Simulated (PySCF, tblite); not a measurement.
**2-chloro-2-fluoropropane (C3H6ClF): isotopologues and vibrational averages**

How do isotopes change the rotational constants and shieldings of 2-chloro-2-fluoropropane (C3H6ClF) (`CC(C)(F)Cl`)?

Programs: PySCF 2.14.0 with density-fitted response routines of our own, and tblite 0.8.0. All values are computed, except where a source is named. Atoms count from 0 throughout.

## 1. The molecule as given

11 atoms, charge 0, multiplicity 1; geometry from: force field or distance geometry start.

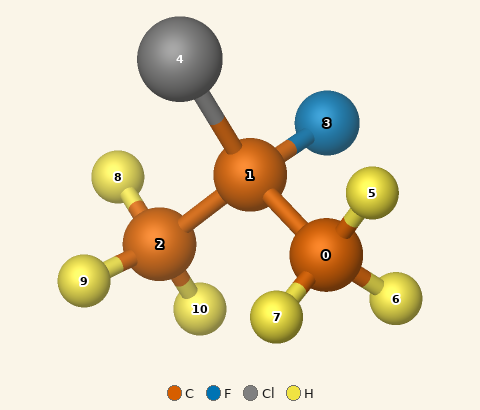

The starting geometry (carbon orange, fluorine blue, chlorine grey, hydrogen yellow), atoms numbered.

## 2. GFN2-xTB relaxation, lowest of a short conformer search

Job settings and geometry (Å):

```
{"job": {"xc": "GFN2-xTB", "basis": "xTB", "kind": "relax"}, "charge": 0, "multiplicity": 1}
C      1.320300     0.057400     0.144300
C     -0.150700     0.493000    -0.141300
C     -1.096200    -0.654200    -0.028800
F     -0.179200     0.988800    -1.440700
Cl    -0.664400     1.808700     0.967200
H      1.863700     1.001400     0.289800
H      1.753100    -0.401900    -0.762300
H      1.462300    -0.560100     1.039800
H     -2.091700    -0.214700    -0.355900
H     -1.303800    -1.075700     0.971200
H     -0.891700    -1.432000    -0.787300
```

The run is started by

```bash
$ OMP_NUM_THREADS=1 python ens_run.py task.json out
```

This one command runs the whole study; its stages follow in the order run.

Output:

```text
step      E/eV     max force
  0    -510.61210    2.780
  1    -510.76609    0.708
  2    -510.81338    0.660
  3    -510.83795    0.402
  4    -510.84678    0.275
  5    -510.85154    0.193
  6    -510.85528    0.191
  7    -510.85891    0.209
  8    -510.86326    0.198
  9    -510.86738    0.159
 10    -510.87058    0.160
 11    -510.87291    0.124
 12    -510.87495    0.136
 13    -510.87689    0.118
 14    -510.87833    0.085
 15    -510.87925    0.087
 16    -510.87993    0.076
 17    -510.88055    0.070
 18    -510.88116    0.068
 19    -510.88173    0.078
 20    -510.88225    0.082
 21    -510.88273    0.074
 22    -510.88323    0.074
 23    -510.88384    0.086
 24    -510.88456    0.124
 25    -510.88515    0.102
 26    -510.88549    0.046
 27    -510.88570    0.052
 28    -510.88600    0.070
 29    -510.88658    0.133
 30    -510.88754    0.171
 31    -510.88866    0.137
 32    -510.88953    0.063
 33    -510.89013    0.062
 34    -510.89068    0.113
 35    -510.89136    0.129
 36    -510.89189    0.082
 37    -510.89216    0.035
 38    -510.89230    0.035
 39    -510.89241    0.053
 40    -510.89252    0.040
 41    -510.89259    0.013
 42    -510.89261    0.013
 43    -510.89264    0.016
 44    -510.89267    0.016
 45    -510.89269    0.012
 46    -510.89270    0.011
 47    -510.89272    0.011
 48    -510.89274    0.013
 49    -510.89277    0.018
 50    -510.89282    0.021
 51    -510.89288    0.023
 52    -510.89296    0.031
 53    -510.89306    0.030
 54    -510.89316    0.021
 55    -510.89323    0.018
 56    -510.89327    0.015
 57    -510.89330    0.012
 58    -510.89331    0.007
 59    -510.89331    0.006
 60    -510.89332    0.005
 61    -510.89332    0.005
 62    -510.89332    0.005
 63    -510.89332    0.003
```

Gain 0.281 eV; displacement 0.17 Å root mean square.

## 3. Tight optimisation and Hessian

Job settings and geometry (Å):

```
{"job": {"xc": "PBE0", "basis": "pcSseg-1", "grid": 2, "temperatures": [298.15, 350], "kind": "geom"}, "charge": 0, "multiplicity": 1}
C      1.295649     0.092734     0.147506
C     -0.136491     0.499676    -0.138300
C     -1.128438    -0.646377    -0.108337
F     -0.188797     1.100084    -1.371394
Cl    -0.646030     1.756396     1.049764
H      1.947785     0.960829     0.089441
H      1.615262    -0.637002    -0.593795
H      1.367530    -0.342525     1.139307
H     -2.125777    -0.281139    -0.340972
H     -1.135844    -1.104872     0.875579
H     -0.843149    -1.387122    -0.852655
```

Output:

```text
step   0  E = -18437.1195918 eV  max force = 0.43118
step   1  E = -18437.1303370 eV  max force = 0.05739
step   2  E = -18437.1305020 eV  max force = 0.00585
step   3  E = -18437.1305093 eV  max force = 0.00424
step   4  E = -18437.1305113 eV  max force = 0.00039
step   5  E = -18437.1305113 eV  max force = 0.00039
step   6  E = -18437.1305113 eV  max force = 0.00031
harmonic wavenumbers (cm-1): 239.7 270.0 304.3 317.4 394.0 412.4 471.9 622.4 857.3 940.2 989.9 1008.9 1164.2 1236.5 1258.8 1401.9 1409.0 1461.8 1465.4 1477.8 1488.3 3065.2 3069.3 3155.6 3159.7 3175.6 3178.0
```

It took 7.2 min on 1 thread of AMD EPYC 7R13, shared host; peak memory 0.54 GiB.

## 4. Displacements along the modes, parent

Job settings and geometry (Å):

```
{"job": {"xc": "PBE0", "basis": "pcSseg-1", "grid": 2, "temperatures": [298.15, 350], "kind": "vib", "mass_numbers": [12, 12, 12, 19, 35, 1, 1, 1, 1, 1, 1]}, "charge": 0, "multiplicity": 1}
C      1.293991     0.097328     0.148720
C     -0.133493     0.488242    -0.133318
C     -1.129773    -0.641792    -0.106853
F     -0.182637     1.076117    -1.371905
Cl    -0.646692     1.759478     1.058537
H      1.941008     0.975982     0.083845
H      1.615799    -0.635153    -0.600017
H      1.386616    -0.343077     1.144855
H     -2.127319    -0.264659    -0.346814
H     -1.153538    -1.116312     0.877568
H     -0.842264    -1.385471    -0.858472
```

Output:

```text
mode    cm-1    km/mol   phi_rrr   E(+)/cm-1  E(-)/cm-1
  1    239.70     0.02      -0.4      55.22      55.20
  2    270.00     0.18      -2.4      56.53      55.88
  3    304.32     0.05       0.1      55.06      54.69
  4    317.39     2.57     -24.9      56.44      58.40
  5    394.04     3.16      11.7      71.67      70.56
  6    412.42     0.36     -22.9      73.54      75.11
  7    471.92     9.58       1.2      85.42      84.67
  8    622.38    54.64    -105.2     108.52     115.96
  9    857.33    56.65      88.8     157.64     151.16
 10    940.17     0.10       1.0     170.03     169.40
 11    989.93    31.19      42.4     180.01     176.87
 12   1008.93     0.97       0.9     182.12     182.12
 13   1164.21   131.33       9.2     210.05     209.26
 14   1236.47    87.00     -73.8     220.05     225.30
 15   1258.75    26.68      -0.1     226.79     226.47
 16   1401.87    43.40      17.3     253.12     251.97
 17   1408.95    23.31     -77.5     251.02     256.61
 18   1461.80     1.18      -1.4     263.03     263.33
 19   1465.40     0.17       1.7     263.92     263.73
 20   1477.77     2.76     -30.1     264.97     267.13
 21   1488.31    10.74     -40.3     266.49     269.38
 22   3065.22     2.43      15.7     553.28     552.08
 23   3069.29     7.73    -764.8     525.79     580.83
 24   3155.62     0.38      -5.7     568.96     569.26
 25   3159.66     8.98    -198.9     562.69     577.03
 26   3175.58     1.45      -1.5     573.11     573.00
 27   3178.01     4.28    -133.8     568.70     578.29
```

It took 8.1 min on 1 thread of AMD EPYC 7R13, shared host; peak memory 0.54 GiB.

## 5. Displacements along the modes, 2H at atom 5

Changed since step 4:

```diff
@@ -1,2 +1,2 @@
-{"job": {"xc": "PBE0", "basis": "pcSseg-1", "grid": 2, "temperatures": [298.15, 350], "kind": "vib", "mass_numbers": [12, 12, 12, 19, 35, 1, 1, 1, 1, 1, 1]}, "charge": 0, "multiplicity": 1}
+{"job": {"xc": "PBE0", "basis": "pcSseg-1", "grid": 2, "temperatures": [298.15, 350], "kind": "vib", "mass_numbers": [12, 12, 12, 19, 35, 2, 1, 1, 1, 1, 1]}, "charge": 0, "multiplicity": 1}
 C      1.293991     0.097328     0.148720
```

Output:

```text
mode    cm-1    km/mol   phi_rrr   E(+)/cm-1  E(-)/cm-1
  1    218.22     0.03      -1.4      52.18      51.96
  2    259.61     0.10       4.8      61.35      60.20
  3    296.98     0.65      26.4      54.41      52.74
  4    310.78     1.97      -4.9      56.08      56.40
  5    389.84     2.83      10.9      71.00      69.84
  6    407.66     0.71     -31.5      72.37      74.53
  7    454.61     8.72       7.6      82.52      81.36
  8    620.60    53.98    -104.6     108.22     115.61
  9    799.79    15.40      55.2     146.12     142.23
 10    884.71    42.03      94.2     163.04     155.88
 11    965.40    18.86      12.5     174.58     173.95
 12    992.24     4.39      -1.6     179.00     179.10
 13   1136.17   124.28       8.1     204.98     204.20
 14   1197.98    55.23     -54.9     213.68     217.76
 15   1237.20    55.68      -9.7     222.45     223.06
 16   1307.27     4.92      -0.9     235.46     235.57
 17   1331.26    41.29     -60.8     237.91     242.03
 18   1404.82    30.83    -122.5     248.92     257.65
 19   1447.57     7.55     -81.5     257.70     263.82
 20   1470.26     4.33     -48.8     263.01     266.44
 21   1477.54     6.10     -53.4     264.11     267.98
 22   2305.83     0.45    1208.8     461.49     374.58
 23   3067.08     4.53   -1080.1     515.01     592.76
 24   3096.53     6.76    1418.1     611.42     509.63
 25   3157.12     2.70     269.1     579.89     560.48
 26   3164.93     5.75     790.9     600.89     544.20
 27   3176.88     3.26      68.1     577.17     572.15
```

Run time: 8.3 min. Hardware: 1 thread of AMD EPYC 7R13, shared host; peak memory 0.53 GiB.

## 6. Vibrational averages by isotopologue

Job settings and geometry (Å):

```
{"job": {"xc": "PBE0", "basis": "pcSseg-1", "grid": 2, "temperatures": [298.15, 350], "kind": "iso"}, "charge": 0, "multiplicity": 1}
C      1.293991     0.097328     0.148720
C     -0.133493     0.488242    -0.133318
C     -1.129773    -0.641792    -0.106853
F     -0.182637     1.076117    -1.371905
Cl    -0.646692     1.759478     1.058537
H      1.941008     0.975982     0.083845
H      1.615799    -0.635153    -0.600017
H      1.386616    -0.343077     1.144855
H     -2.127319    -0.264659    -0.346814
H     -1.153538    -1.116312     0.877568
H     -0.842264    -1.385471    -0.858472
```

Output:

```text
parent
  Be/MHz 4865.444 3141.435 3023.333
  B0/MHz 4824.204 3121.419 2999.909
  ZPE/cm-1 18997.7
  <sigma>(0 K)/ppm 147.385 62.221 147.378 267.142 594.817 28.576 29.151 29.149 28.576 29.150 29.151
2H at atom 5
  Be/MHz 4661.135 3135.446 2938.388
  B0/MHz 4622.496 3115.533 2915.847
  ZPE/cm-1 18289.4
  <sigma>(0 K)/ppm 147.661 62.251 147.407 267.356 595.326 28.696 29.167 29.167 28.575 29.150 29.151
```

Rotational constants (MHz) at equilibrium and in the ground state:

| isotopologue | Be | B0 | zero-point change (cm⁻¹) |
| --- | --- | --- | --- |
| parent | 4865.4, 3141.4, 3023.3 | 4824.2, 3121.4, 2999.9 | 0.0 |
| 2H at atom 5 | 4661.1, 3135.4, 2938.4 | 4622.5, 3115.5, 2915.8 | -708.3 |

Shieldings of the first species (ppm): at equilibrium, the vibrational parts at 0 K, and the averages:

| atom | equilibrium | anharmonic | harmonic | 0 K | 298.15 K | 350 K |
| --- | --- | --- | --- | --- | --- | --- |
| C0 | 151.72 | 0.11 | -4.44 | 147.38 | 147.01 | 146.88 |
| C1 | 65.36 | -2.09 | -1.05 | 62.22 | 61.78 | 61.60 |
| C2 | 151.70 | 0.12 | -4.44 | 147.38 | 147.00 | 146.88 |
| F3 | 281.48 | -3.11 | -11.23 | 267.14 | 264.46 | 263.46 |
| Cl4 | 619.53 | -5.85 | -18.87 | 594.82 | 588.56 | 586.28 |
| H5 | 29.23 | 0.02 | -0.68 | 28.58 | 28.55 | 28.54 |
| H6 | 29.82 | 0.01 | -0.68 | 29.15 | 29.12 | 29.10 |
| H7 | 29.84 | 0.03 | -0.72 | 29.15 | 29.10 | 29.09 |
| H8 | 29.23 | 0.02 | -0.68 | 28.58 | 28.55 | 28.54 |
| H9 | 29.84 | 0.03 | -0.72 | 29.15 | 29.11 | 29.09 |
| H10 | 29.82 | 0.01 | -0.68 | 29.15 | 29.12 | 29.11 |

Isotope effects on the shieldings at 0 K (ppb; positive means more shielded):

| atom | 2H at atom 5 |
| --- | --- |
| C0 | 276 |
| C1 | 30 |
| C2 | 29 |
| F3 | 214 |
| Cl4 | 509 |
| H5 | 120 |
| H6 | 17 |
| H7 | 18 |
| H8 | 0 |
| H9 | 0 |
| H10 | -1 |

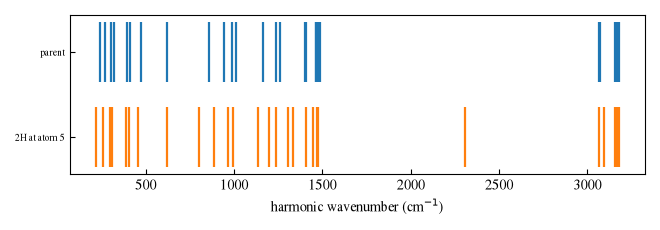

Harmonic wavenumbers of each isotopologue.

## 7. Results

```
                   quantity                       value
                point group                          Cs
    B0 of the first species  4824.2, 3121.4, 2999.9 MHz
          zero-point energy                  18998 cm⁻¹
zero-point change of σ(Cl4)                  -24.72 ppm
```

**Reading.** Zero-point motion changes the shielding of Cl4 most, by -24.72 ppm. The largest secondary isotope effect is 509 ppb on Cl4, 3 bonds from the change (2H at atom 5). The job flags a low mode; perturbation theory is less sure for low modes. Internal rotors are held in one well.
